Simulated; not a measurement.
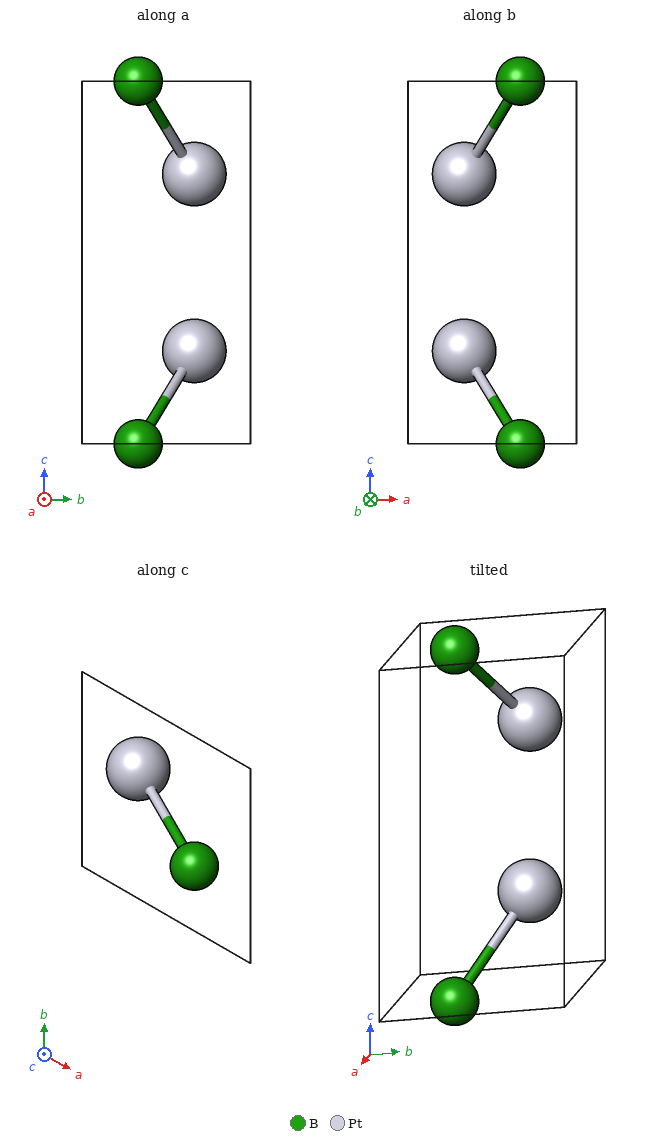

An orthographic ball-and-stick view of the structure, along the a axis, along the b axis, along the c axis and slightly off an axis. One conventional unit cell is outlined, and atoms on its boundary appear in each equivalent place.

Lattice parameters: a = 2.921 Å, b = 2.921 Å, c = 5.447 Å, α = 90.00°, β = 90.00°, γ = 120.00°.

Q: Put the structure into a table of Wyckoff sites, with free fractional coordinates to two decimals.

A: Space group P-6m2 (No. 187).
```json
{"atom": "B", "site": "1e", "x": "0.6667", "y": "0.3333", "z": "0.00"}
{"atom": "Pt", "site": "2h", "x": "0.3333", "y": "0.6667", "z": "0.26"}
```

Provenance: a structure type filled with these elements by a generator (whether the compound takes this form wasn't checked). Earlier steps of the study may have refined or changed the cell and positions. It was set up as input for a calculation with the program.

The PBE elastic-constant run behind this (3 atoms in its input) was stopped at its time limit after 14 min of wall time on one thread of Arm Neoverse V2, with a peak memory of 0.89 GiB. The host was shared, and the program was a development build.
